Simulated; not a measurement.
**Geometry relaxation of AlIn3N4 (part 1 of 2)**

- system: AlIn3N4 (Pm, 8 atoms in the cell)
- method: DFT, r2SCAN, plane waves, PAW, no spin polarisation

The structure was built on a prototype by a generator; it need not be a known phase. The geometry comes from this level: PBE. Figures and captions count atoms from 1; the log counts them from 0 in places.

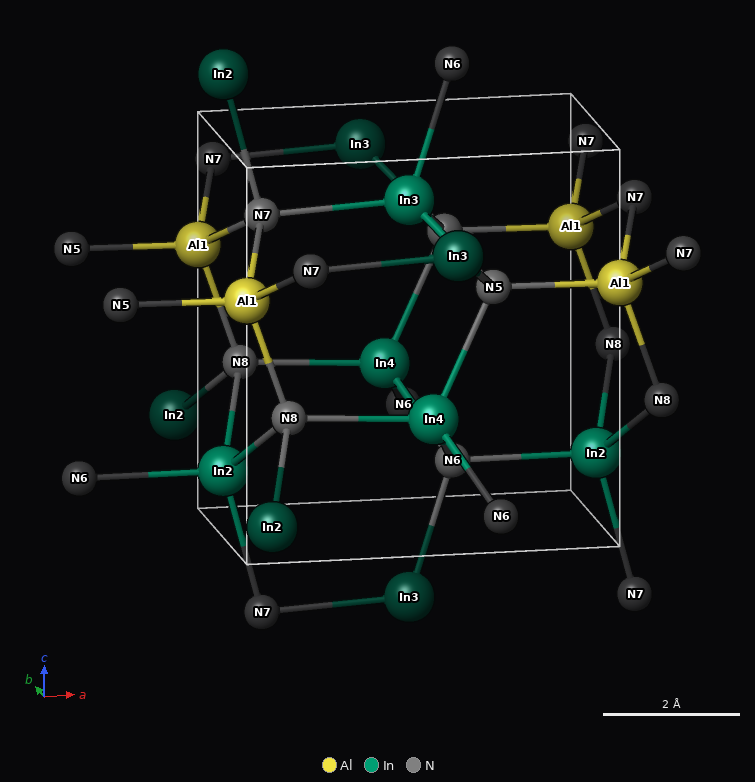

Figure 1. The starting structure (ball-and-stick view of the cell of the calculation, seen slightly off an axis; neighbours outside the cell are drawn fainter; atoms are numbered from 1 in the order of the input). An atom can appear more than once, as a periodic image. Near neighbours in the periodic cell (some may lie outside the picture): Al has 4 N at 1.90 to 2.01 Å; In has 4 N at 2.13 to 2.25 Å; N has 1 Al at 1.90 to 1.92 Å and 3 In at 2.16 to 2.19 Å; N has 4 In at 2.13 to 2.17 Å; N has 2 Al at 2.01 Å and 2 In at 2.22 to 2.25 Å.

### The input
```yaml
crystal:
  lattice:
    - [5.6084503563, 0.0, -0.0106111596]
    - [0.0, 3.447964639, 0.0]
    - [-0.0112547872, 0.0, 6.0188485285]
  atoms:
    - { symbol: Al, position: [0.0003038891, 0.0, 0.6648772128] }
    - { symbol: In, position: [0.0026054103, 0.5, 0.1650448372] }
    - { symbol: In, position: [0.5012401959, 0.5, 0.824923821] }
    - { symbol: In, position: [0.5008905319, 0.0, 0.3431681576] }
    - { symbol: "N", position: [0.6610264255, 0.0, 0.669541275] }
    - { symbol: "N", position: [0.6159581422, 0.5, 0.163929207] }
    - { symbol: "N", position: [0.1054266601, 0.5, 0.8048907787] }
    - { symbol: "N", position: [0.1125487451, 0.0, 0.3636247107] }
kpoints:
  mp_grid: { grid: [4, 6, 4] }
hamiltonian:
  xc: r2scan
scf:
  occupations: { method: fermi_dirac, width: 0.02 }
relax:
  f_tol: 0.005
  cell: {}
```

Launch command:
```bash
dft run input.yaml --threads 4 --pin off --max-ram 6451MiB --backend cpu --events-out ev --progress --plain --runs-dir out
```

### Log
```
Engine: dft, aarch64-unknown-linux-gnu
Pseudopotentials: kind: paw
Pseudopotential: Al, paw, valence charge 3, recommended cutoff 500 eV (meta_gga), Al.paw
Pseudopotential: In, paw, valence charge 13, recommended cutoff 500 eV (meta_gga), In.paw
Pseudopotential: N, paw, valence charge 5, recommended cutoff 500 eV (meta_gga), N.paw
Functional definition: r2SCAN
  parameter k0 = 0.174
  parameter k1 = 0.065
  parameter a1 = 4.9479
  exchange = r2scan_x(k0 = k0, k1 = k1, a1 = a1)
  correlation = r2scan_c
Crystal: 8 atoms, lattice volume = 116.391 Å³
Basis set: ecut = 500 eV, 2939 PW (Γ), exchange–correlation on 180×108×180 points (64 copies of the dense FFT grid, shifted against one another)
Bands: 39, of which v1, the nominal top of the filled ones, is band 31 counted from 1 (30 counted from 0)
Symmetry: 2 space group operations
Space group: Pm (ITA 6), of the structure as read, at distance tolerance 4.9e-5 Å
k-points: 40 of 96 (time reversal used)
Non-local potential: Al, projectors of the file, l = 0: 2, l = 1: 2, l = 2: 1
Non-local potential: In, projectors of the file, l = 0: 2, l = 1: 2, l = 2: 2, l = 3: 2
Non-local potential: N, projectors of the file, l = 0: 2, l = 1: 2, l = 2: 1
PAW form: soft (Blöchl's): semilocal exchange-correlation on the pseudo side does not see the compensation charge
PAW frozen core: Al, regenerated for the run's functional (the file was generated under x = pbe(κ = 0.804, μ = 0.2195149727645171), c = pbe(β = 0.06672455060314922))
PAW frozen core: In, regenerated for the run's functional (the file was generated under x = pbe(κ = 0.804, μ = 0.2195149727645171), c = pbe(β = 0.06672455060314922))
PAW frozen core: N, regenerated for the run's functional (the file was generated under x = pbe(κ = 0.804, μ = 0.2195149727645171), c = pbe(β = 0.06672455060314922))
PAW one-centre angular grid: Al, 302 points (default); XC on 160 Gauss nodes
PAW one-centre angular grid: In, 590 points (default); XC on 289 of its mesh's 2783 points in the sphere
PAW one-centre angular grid: N, 302 points (default); XC on 160 Gauss nodes
Initial density: superposition of atomic densities (neutral atoms: chi_scale 0, normalization atom), corrected by the library's trained network
Initial wavefunctions: pseudopotential atomic-orbital guess
Functional: x = r2scan, c = r2scan; τ floored in thin density (d = 2e-4 eV/Å³)
SCF iter   1: F=—  HF=-18918.349875 eV  |F-HF|=—  |Δ(HF+E_count)|=         —  Δρ=8.71e-3  dr2=5.76e-2  dr2_τ=3.18e-1  ethr=1.77e-3  ⟨swp⟩=7.2  Hψ=6619  notcnv=0  defer=3
preconditioner: auto → Resta (q_TF=auto, 2.456 Å⁻¹)  ε∞=4.1  [insulator: Δε(μ)=0.634 eV  Ē_g=15.463 eV  σ=0.020 eV  W_gap=1.00  n_scr=34 (ndim 8)  ℏωp=27.1 eV  f_vac=0.003  D(μ)=0.00/eV (n_scr^D=0)  ε∞_Penn≈4.1]
SCF iter   2: F=—  HF=-18918.477138 eV  |F-HF|=—  |Δ(HF+E_count)|=   1.27e-1  Δρ=4.87e-3  dr2=1.96e-2  dr2_τ=6.64e-4  ethr=9.29e-5  ⟨swp⟩=3.0  Hψ=3533  notcnv=0  defer=113
SCF iter   3: F=—  HF=-18918.475772 eV  |F-HF|=—  |Δ(HF+E_count)|=   1.37e-3  Δρ=2.15e-3  dr2=4.50e-3  dr2_τ=9.18e-4  ethr=3.16e-5  ⟨swp⟩=3.0  Hψ=2873  notcnv=0  defer=73
automatic band count: iteration 3 solves 38 bands in place of 39: the levels show a gap, and the empty bands left out lie too high to hold charge; the band table lists the bands solved (type scf.n_extra_bands for more)
SCF iter   4: F=—  HF=-18918.474889 eV  |F-HF|=—  |Δ(HF+E_count)|=   8.83e-4  Δρ=4.19e-4  dr2=1.57e-4  dr2_τ=2.97e-5  ethr=7.26e-6  ⟨swp⟩=2.0  Hψ=2753  notcnv=0  defer=73
SCF iter   5: F=—  HF=-18918.474939 eV  |F-HF|=—  |Δ(HF+E_count)|=   4.94e-5  Δρ=1.80e-4  dr2=5.07e-5  dr2_τ=5.80e-6  ethr=2.53e-7  ⟨swp⟩=2.0  Hψ=2327  notcnv=0  defer=73
SCF iter   6: F=—  HF=-18918.474933 eV  |F-HF|=—  |Δ(HF+E_count)|=   6.01e-6  Δρ=6.85e-5  dr2=5.09e-6  dr2_τ=4.99e-7  ethr=8.18e-8  ⟨swp⟩=2.0  Hψ=1948  notcnv=0  defer=73
SCF iter   7: F=—  HF=-18918.474935 eV  |F-HF|=—  |Δ(HF+E_count)|=   2.12e-6  Δρ=1.44e-5  dr2=2.24e-7  dr2_τ=1.54e-8  ethr=8.20e-9  ⟨swp⟩=2.0  Hψ=2569  notcnv=0  defer=73
SCF iter   8: F=—  HF=-18918.474935 eV  |F-HF|=—  |Δ(HF+E_count)|=   9.61e-8  Δρ=9.85e-6  dr2=1.36e-7  dr2_τ=1.62e-8  ethr=1.61e-10  ⟨swp⟩=5.0  Hψ=5011  notcnv=0
SCF iter   9: F=-18918.474935 eV  HF=-18918.474935 eV  |F-HF|=2.04e-10  |Δ(HF+E_count)|=   1.75e-8  Δρ=2.06e-6  dr2=5.93e-9  dr2_τ=3.06e-10  ethr=1.61e-10  ⟨swp⟩=4.5  Hψ=4683  notcnv=0
SCF 1 converged in 9 iterations: F = -18918.474935 eV  dr2 = 5.93e-9
  greatest PAW one-centre occupation: 0.984 electrons in one spin orbital (limit 2), on the In atom at site 2 (counted from 0), in its partial waves of l = 2
relax step   1: F+E_penalty+E_count = -18918.47493498 eV  Δ(F+E_penalty+E_count) = +0.000e0 eV  max|allowed force component| = 7.199e-2 eV/Å  Δτ_max = 0.0000 Å  P = -4.054 GPa  Ω = 116.391 Å³  (9 SCF iters, dr2 threshold 1.00e-7 eV, accepted)
Crystal: 8 atoms, lattice volume = 113.096 Å³
Basis set: ecut = 500 eV, 2855 PW (Γ), exchange–correlation on 180×108×180 points (64 copies of the dense FFT grid, shifted against one another)
Initial density: handed on by an earlier stage of this run
Initial wavefunctions: those handed on with the density
iter 1 solved again at ethr=3.77e-5 eV; its pass at ethr=3.10e-3 eV (dr2=2.34e-2 eV) is discarded
SCF iter   1: F=—  HF=-18918.477739 eV  |F-HF|=—  |Δ(HF+E_count)|=         —  Δρ=4.06e-3  dr2=2.23e-2  dr2_τ=3.42e-2  ethr=3.77e-5  ⟨swp⟩=1.9  Hψ=7325  notcnv=0
automatic band count: iteration 1 solves 36 bands in place of 39: the levels show a gap, and the empty bands left out lie too high to hold charge; the band table lists the bands solved (type scf.n_extra_bands for more)
preconditioner: auto → Resta (q_TF=auto, 2.468 Å⁻¹)  ε∞=4.6  [insulator: Δε(μ)=0.761 eV  Ē_g=14.565 eV  σ=0.020 eV  W_gap=1.00  n_scr=34 (ndim 8)  ℏωp=27.5 eV  f_vac=0.001  D(μ)=0.00/eV (n_scr^D=0)  ε∞_Penn≈4.6]
SCF iter   2: F=—  HF=-18918.515162 eV  |F-HF|=—  |Δ(HF+E_count)|=   3.74e-2  Δρ=1.60e-3  dr2=4.06e-3  dr2_τ=2.44e-4  ethr=3.60e-5  ⟨swp⟩=3.0  Hψ=3038  notcnv=0
SCF iter   3: F=—  HF=-18918.514805 eV  |F-HF|=—  |Δ(HF+E_count)|=   3.56e-4  Δρ=7.11e-4  dr2=3.79e-4  dr2_τ=3.95e-5  ethr=6.56e-6  ⟨swp⟩=2.0  Hψ=2124  notcnv=0
SCF iter   4: F=—  HF=-18918.514829 eV  |F-HF|=—  |Δ(HF+E_count)|=   2.37e-5  Δρ=3.25e-4  dr2=1.74e-4  dr2_τ=1.61e-5  ethr=6.11e-7  ⟨swp⟩=2.0  Hψ=2680  notcnv=0
SCF iter   5: F=—  HF=-18918.514807 eV  |F-HF|=—  |Δ(HF+E_count)|=   2.22e-5  Δρ=1.22e-4  dr2=2.50e-5  dr2_τ=2.16e-6  ethr=2.81e-7  ⟨swp⟩=2.0  Hψ=2385  notcnv=0
SCF iter   6: F=-18918.514803 eV  HF=-18918.514803 eV  |F-HF|=5.60e-8  |Δ(HF+E_count)|=   3.70e-6  Δρ=2.43e-5  dr2=6.59e-7  dr2_τ=7.55e-8  ethr=1.29e-9  ⟨swp⟩=3.9  Hψ=6114  notcnv=0
SCF 2 converged in 6 iterations: F = -18918.514803 eV  dr2 = 6.59e-7
relax step   2: F+E_penalty+E_count = -18918.51480299 eV  Δ(F+E_penalty+E_count) = -3.987e-2 eV  max|allowed force component| = 1.666e-1 eV/Å  Δτ_max = 0.0107 Å  P = +0.225 GPa  Ω = 113.096 Å³  energy of the carried Pulay correction = +8.604e-4 eV  (6 SCF iters, dr2 threshold 8.00e-7 eV, accepted)
Crystal: 8 atoms, lattice volume = 113.286 Å³
Basis set: ecut = 500 eV, 2861 PW (Γ), exchange–correlation on 180×108×180 points (64 copies of the dense FFT grid, shifted against one another)
iter 1 solved again at ethr=8.85e-7 eV; its pass at ethr=3.10e-3 eV (dr2=5.49e-4 eV) is discarded
SCF iter   1: F=—  HF=-18918.516394 eV  |F-HF|=—  |Δ(HF+E_count)|=         —  Δρ=6.55e-4  dr2=6.17e-4  dr2_τ=3.02e-3  ethr=8.85e-7  ⟨swp⟩=2.2  Hψ=7206  notcnv=0
automatic band count: iteration 1 solves 36 bands in place of 39: the levels show a gap, and the empty bands left out lie too high to hold charge; the band table lists the bands solved (type scf.n_extra_bands for more)
preconditioner: auto → Resta (q_TF=auto, 2.468 Å⁻¹)  ε∞=4.6  [insulator: Δε(μ)=0.723 eV  Ē_g=14.525 eV  σ=0.020 eV  W_gap=1.00  n_scr=34 (ndim 8)  ℏωp=27.5 eV  f_vac=0.002  D(μ)=0.00/eV (n_scr^D=0)  ε∞_Penn≈4.6]
SCF iter   2: F=—  HF=-18918.516806 eV  |F-HF|=—  |Δ(HF+E_count)|=   4.13e-4  Δρ=3.00e-4  dr2=1.27e-4  dr2_τ=5.45e-6  ethr=8.85e-7  ⟨swp⟩=2.0  Hψ=2652  notcnv=0
SCF iter   3: F=—  HF=-18918.516785 eV  |F-HF|=—  |Δ(HF+E_count)|=   2.11e-5  Δρ=8.58e-5  dr2=9.11e-6  dr2_τ=1.08e-6  ethr=2.05e-7  ⟨swp⟩=2.0  Hψ=1919  notcnv=0
SCF iter   4: F=—  HF=-18918.516786 eV  |F-HF|=—  |Δ(HF+E_count)|=   5.08e-7  Δρ=4.51e-5  dr2=2.42e-6  dr2_τ=4.59e-7  ethr=1.47e-8  ⟨swp⟩=2.0  Hψ=2111  notcnv=0
SCF iter   5: F=-18918.516785 eV  HF=-18918.516785 eV  |F-HF|=9.24e-10  |Δ(HF+E_count)|=   3.04e-7  Δρ=1.19e-5  dr2=1.86e-7  dr2_τ=1.48e-8  ethr=1.29e-9  ⟨swp⟩=5.0  Hψ=4907  notcnv=0
SCF 3 converged in 5 iterations: F = -18918.516785 eV  dr2 = 1.86e-7
  greatest PAW one-centre occupation: 0.985 electrons in one spin orbital (limit 2), on the In atom at site 2 (counted from 0), in its partial waves of l = 2
relax step   3: F+E_penalty+E_count = -18918.51678536 eV  Δ(F+E_penalty+E_count) = -1.982e-3 eV  max|allowed force component| = 4.565e-2 eV/Å  Δτ_max = 0.0069 Å  P = -0.069 GPa  Ω = 113.286 Å³  energy of the carried Pulay correction = +8.101e-4 eV  (5 SCF iters, dr2 threshold 8.00e-7 eV, accepted)
Crystal: 8 atoms, lattice volume = 113.239 Å³
iter 1 solved again at ethr=8.92e-8 eV; its pass at ethr=3.10e-3 eV (dr2=5.53e-5 eV) is discarded
SCF iter   1: F=—  HF=-18918.516908 eV  |F-HF|=—  |Δ(HF+E_count)|=         —  Δρ=1.94e-4  dr2=6.11e-5  dr2_τ=2.82e-4  ethr=8.92e-8  ⟨swp⟩=2.6  Hψ=6971  notcnv=0
automatic band count: iteration 1 solves 36 bands in place of 39: the levels show a gap, and the empty bands left out lie too high to hold charge; the band table lists the bands solved (type scf.n_extra_bands for more)
preconditioner: auto → Resta (q_TF=auto, 2.468 Å⁻¹)  ε∞=4.6  [insulator: Δε(μ)=0.729 eV  Ē_g=14.527 eV  σ=0.020 eV  W_gap=1.00  n_scr=34 (ndim 8)  ℏωp=27.5 eV  f_vac=0.002  D(μ)=0.00/eV (n_scr^D=0)  ε∞_Penn≈4.6]
SCF iter   2: F=—  HF=-18918.516931 eV  |F-HF|=—  |Δ(HF+E_count)|=   2.28e-5  Δρ=9.90e-5  dr2=1.60e-5  dr2_τ=5.03e-7  ethr=8.92e-8  ⟨swp⟩=2.1  Hψ=2494  notcnv=0
SCF iter   3: F=—  HF=-18918.516928 eV  |F-HF|=—  |Δ(HF+E_count)|=   3.43e-6  Δρ=3.94e-5  dr2=2.01e-6  dr2_τ=4.45e-7  ethr=2.58e-8  ⟨swp⟩=2.0  Hψ=1919  notcnv=0
SCF iter   4: F=-18918.516927 eV  HF=-18918.516927 eV  |F-HF|=7.35e-9  |Δ(HF+E_count)|=   2.55e-7  Δρ=1.03e-5  dr2=1.20e-7  dr2_τ=1.82e-8  ethr=2.10e-10  ⟨swp⟩=3.3  Hψ=6026  notcnv=0
SCF 4 converged in 4 iterations: F = -18918.516927 eV  dr2 = 1.20e-7
relax step   4: F+E_penalty+E_count = -18918.51692726 eV  Δ(F+E_penalty+E_count) = -1.419e-4 eV  max|allowed force component| = 7.268e-3 eV/Å  Δτ_max = 0.0023 Å  P = -0.009 GPa  Ω = 113.239 Å³  energy of the carried Pulay correction = +8.225e-4 eV  (4 SCF iters, dr2 threshold 1.30e-7 eV, accepted)
Crystal: 8 atoms, lattice volume = 113.234 Å³
iter 1 solved again at ethr=7.15e-9 eV; its pass at ethr=3.10e-3 eV (dr2=4.43e-6 eV) is discarded
```

Time and hardware: the r2SCAN relaxation behind this (8 atoms in its input) took 45 s (wall time) on 4 threads of Arm Neoverse V2, with a peak memory of 0.68 GiB. The host was shared, and the program was a development build.
